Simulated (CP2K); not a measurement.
**GeSiH3ClO (SMILES Cl[SiH]1[O][GeH2]1) at GFN2-xTB**

What is the vertical ionisation energy of GeSiH3ClO at GFN2-xTB? 

The results are computed with CP2K 2026.2.

6 further runs of the same task are left out: 3 that didn't finish, 3 set aside as unsound or not needed.

**1. Starting point**

GeSiH3ClO has 7 atoms, charge 0, and is taken as a singlet. SMILES: `Cl[SiH]1[O][GeH2]1`. The shape is that of a PBE0-D4/def2-TZVP optimisation.

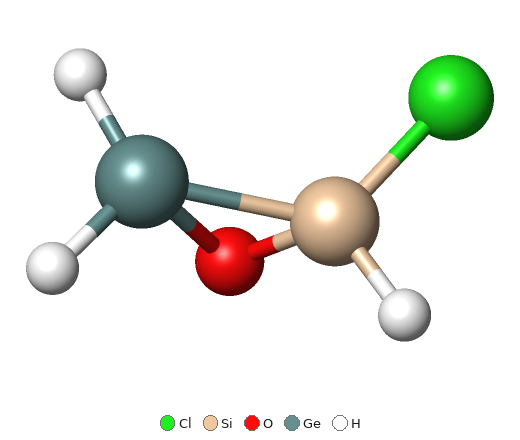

The structure, seen from a chosen angle (chlorine green, silicon light orange, oxygen red, germanium teal, hydrogen white).

**2. The energy at GFN2-xTB**

File gas.inp:

```
&global
 project gas
 run_type ENERGY
 print_level MEDIUM
&end global

&force_eval
 method QUICKSTEP
 &dft
  &qs
   method XTB
   eps_default 1.0E-10
   &xtb
    gfn_type TBLITE
    &tblite
     method GFN2
    &end tblite
    check_atomic_charges F
   &end xtb
  &end qs
  &poisson
   periodic NONE
   poisson_solver ANALYTIC
  &end poisson
  # self-consistent field
  &scf
   scf_guess ATOMIC
   eps_scf 1.0E-06
   max_scf 150
   added_mos 2
   &diagonalization
    algorithm STANDARD
   &end diagonalization
   &mixing
    method DIRECT_P_MIXING
    alpha 0.4
   &end mixing
   &smear ON
    method FERMI_DIRAC
    electronic_temperature [K] 300
   &end smear
  &end scf
  &print
   &moments
    periodic F
    reference COM
    max_moment 1
   &end moments
   &mo ON
    energies T
    occupation_numbers T
    ndigits 6
    &each
     qs_scf 0
    &end each
    add_last NUMERIC
   &end mo
   &hirshfeld OFF
   &end hirshfeld
  &end print
 &end dft
 &subsys
  &cell
   abc 10.9 12.8 10
   periodic NONE
  &end cell
  &coord
   UNIT bohr
   Cl     1.7890037    -4.7031504     1.2390934
   Si    -0.5089032    -1.9619137    -0.1923741
   O      0.7555125     0.0249444    -2.1871690
   Ge     0.0846597     2.1786652     0.6177515
   H     -2.9063988    -3.1972276    -0.9153833
   H     -1.7011315     4.2974262    -0.2422629
   H      2.6030977     3.2325655     1.5939840
  &end coord
  &topology
   &center_coordinates
   &end center_coordinates
  &end topology
 &end subsys
&end force_eval
```

Run with:

```
OMP_NUM_THREADS=1 cp2k.psmp gas.inp > gas.out
```

Output:

```text
CP2K| version string:                                       CP2K version 2026.2
[...]
 GLOBAL| Method name                                                        CP2K
[...]
 GLOBAL| Run type                                                         ENERGY
[...]
                             - Atoms:                                          7
[...]
                             - Spherical basis functions:                     34
[...]
 Number of electrons:                                                         24
[...]
  *** SCF run converged in    26 steps ***
[...]
  Fermi energy:                                                -0.28699566113469
[...]
 TB_DIPOLE| Moment [Debye]         -2.28561672       1.36410893       1.89198490
 TB_DIPOLE| Derivative [a.u.]       0.00000000       0.00000000       0.00000000
[...]
 ENERGY| Total FORCE_EVAL ( QS ) energy [hartree]            -13.862502468556199
[...]
```

Run time: 1.3 s. Hardware: 1 thread of Intel Xeon at 2.70GHz, shared host; peak memory 0.19 GiB.

**3. The doublet cation at the same level**

File mol.inp:

```
&global
  project mol
  run_type ENERGY
  print_level MEDIUM
&end global

&force_eval
  method QS
  &dft
    charge 1
    multiplicity 2
    unrestricted_kohn_sham T
    &qs
      method XTB
      eps_default 1.0E-10
      &xtb
        gfn_type TBLITE
        &tblite
          method GFN2
        &end tblite
        check_atomic_charges F
      &end xtb
    &end qs
    &poisson
      periodic NONE
      poisson_solver ANALYTIC
    &end poisson
    &scf
      scf_guess ATOMIC
      eps_scf 1.0E-06
      max_scf 150
      added_mos 2
      &diagonalization
        algorithm STANDARD
      &end diagonalization
      &mixing
        method DIRECT_P_MIXING
        alpha 0.4
      &end mixing
      &smear ON
        method FERMI_DIRAC
        electronic_temperature [K] 300
        fixed_magnetic_moment 1.0
      &end smear
    &end scf
    &print
      &moments
        periodic F
        reference COM
        max_moment 1
      &end moments
      &mo ON
        energies T
        occupation_numbers T
        ndigits 6
        &each
          qs_scf 0
        &end each
        add_last NUMERIC
      &end mo
      &hirshfeld OFF
      &end hirshfeld
    &end print
  &end dft
  &subsys
    &cell
      abc 10.9 12.8 10
      periodic NONE
    &end cell
    &coord
      UNIT bohr
      Cl     1.7890037    -4.7031504     1.2390934
      Si    -0.5089032    -1.9619137    -0.1923741
      O      0.7555125     0.0249444    -2.1871690
      Ge     0.0846597     2.1786652     0.6177515
      H     -2.9063988    -3.1972276    -0.9153833
      H     -1.7011315     4.2974262    -0.2422629
      H      2.6030977     3.2325655     1.5939840
    &end coord
    &topology
      &center_coordinates
      &end center_coordinates
    &end topology
  &end subsys
&end force_eval
```

Run with:

```
OMP_NUM_THREADS=1 cp2k.psmp -i mol.inp -o mol.out
```

Output:

```text
CP2K| version string:                                       CP2K version 2026.2
[...]
 GLOBAL| Method name                                                        CP2K
[...]
 GLOBAL| Run type                                                         ENERGY
[...]
                             - Atoms:                                          7
[...]
                             - Spherical basis functions:                     34
[...]
 Number of electrons:                                                         12
[...]
  *** SCF run converged in    26 steps ***
[...]
  Fermi energy:                                                -0.55135821346091
[...]
 TB_DIPOLE| Moment [Debye]         -2.71866942       1.20745055       1.41661399
 TB_DIPOLE| Derivative [a.u.]       0.00000000       0.00000000       0.00000000
[...]
 ENERGY| Total FORCE_EVAL ( QS ) energy [hartree]            -13.380655299967870
[...]
```

It took 1.3 s on 1 thread of Intel Xeon at 2.70GHz, shared host; peak memory 0.19 GiB.

**4. Summary of results**

At GFN2-xTB:

| quantity | value |
| --- | --- |
| singlet GeSiH3ClO: total energy | -13.86250 Eh |
| singlet GeSiH3ClO: dipole moment (from atomic charges alone) | 3.27 D |
| singlet GeSiH3ClO: HOMO energy | -10.31 eV |
| singlet GeSiH3ClO: LUMO energy | -6.91 eV |
| singlet GeSiH3ClO: HOMO–LUMO gap | 3.40 eV |
| singlet GeSiH3ClO: dispersion energy | -12.46 kJ/mol |
| doublet cation: total energy | -13.38066 Eh |
| doublet cation: HOMO energy (highest over α and β) | -16.14 eV |
| doublet cation: LUMO energy (lowest over α and β) | -15.91 eV |
| doublet cation: dispersion energy | -10.47 kJ/mol |
| vertical ionisation energy (to the doublet cation) | 13.112 eV |

The vertical ionisation energy comes to 13.11 eV (1265 kJ/mol). No empirical shift is applied, and without it xTB methods put this difference several eV too high. The dipole (singlet GeSiH3ClO) comes from point charges on the atoms alone, without atomic dipoles, so it is partial.
